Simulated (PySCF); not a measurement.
# C4H9F3OZr (Zr(OtBu)F3): what the fields show

```xyz
18

Zr    1.0360    0.0048   -2.5489
O     0.3435    0.0104   -0.7891
C    -0.2039    0.0028    0.5160
C    -1.4010   -0.9412    0.5116
C     0.8774   -0.4865    1.4726
C    -0.6298    1.4284    0.8495
H    -1.8893   -0.9622    1.4971
H    -2.1409   -0.6170   -0.2356
H    -1.0819   -1.9641    0.2612
H     1.2096   -1.4964    1.1888
H     0.4999   -0.5239    2.5052
H     1.7477    0.1860    1.4448
H    -1.3837    1.7812    0.1300
H     0.2358    2.1063    0.8053
H    -1.0610    1.4831    1.8600
F     2.8229    0.6797   -2.5278
F    -0.0652    1.1109   -3.6490
F     1.0273   -1.7854   -3.2141
```

Geometry: PBE0-D3(BJ)/def2-SVP; core potentials replace the inner electrons of Zr.

Computed with PySCF, wB97X-D/def2-SVPD, SCF density, gas phase, scalar-relativistic core potentials on the heavy atoms.

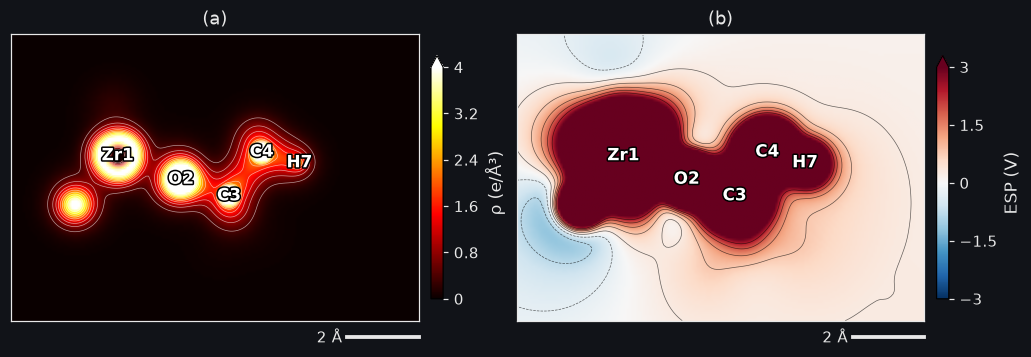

Figure 1. (a) electron density; (b) electrostatic potential on the plane of atoms C3, C4 and H7.

### Interpret the plot.

- Atoms in the plane: Zr, O, C and H.
- C–O (1.42 Å): the density is about 2 e/Å³ at the midpoint, with its minimum of 1.6 e/Å³ about 0.5 Å from C.
- C–C (1.52 Å): ρ is about 1.7 e/Å³ halfway.
- Zr–O (1.89 Å): the density is about 0.95 e/Å³ at the midpoint.
- C–H (1.10 Å): ρ is about 1.9 e/Å³ halfway.
- In this plane, outside the dense part of the molecule, the potential is most negative (−1.2 V) near F16, which lies off the plane.

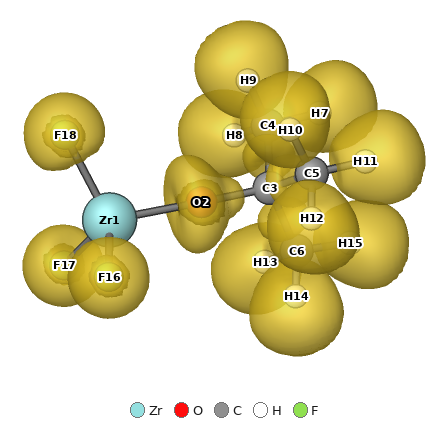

Figure 2. Isosurface of the electron localisation function at 0.75 (yellow), seen at a tilt. Core shells and regions of very low density are left out.

### Where are the electrons localised?

The surface consists of three regions between bonded C–C atoms (shared pairs), nine regions around hydrogen nuclei, one region on O in which the atom's valence shell and bonds are merged and three regions wrapped around F (the valence shell of each). Along the contacts the grid gives the following. C–O (1.42 Å): the ELF peaks at about 0.90 between the atoms; a shared but strongly polarised pair. C–C (1.52 Å): the ELF peaks at about 0.95 between the atoms; a shared electron pair.

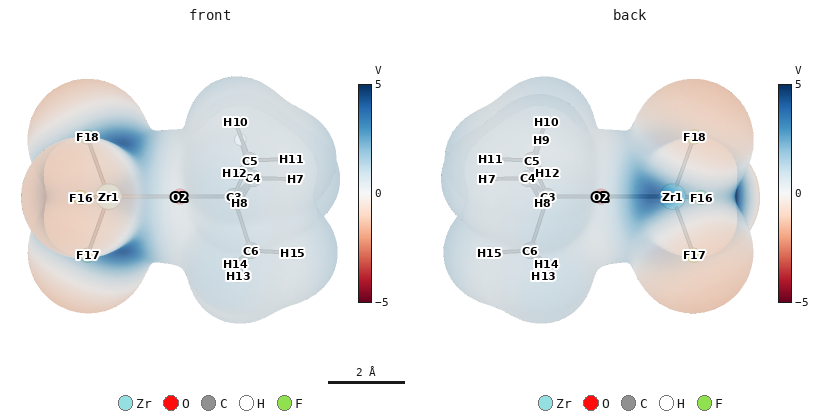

Figure 3. The molecular electrostatic potential painted on the density surface at 0.002 e/bohr³, seen from the front and from behind; the colour scale runs from red (negative) to blue (positive).

### Describe the electrostatic potential map.

The most negative region (about −1.1 V) lies over F16, F17 and F18, the most positive (about +4.2 V) over Zr1.

### What dipole moment does the calculation give?

Its dipole moment is 3.41 D.

The TDDFT wB97X-D/def2-SVPD run behind this (18 atoms in its input) needed 2.1 min of wall time on one thread of Arm Neoverse V1, with a peak memory of 1.6 GiB. The host was shared with other jobs, which can slow a run.
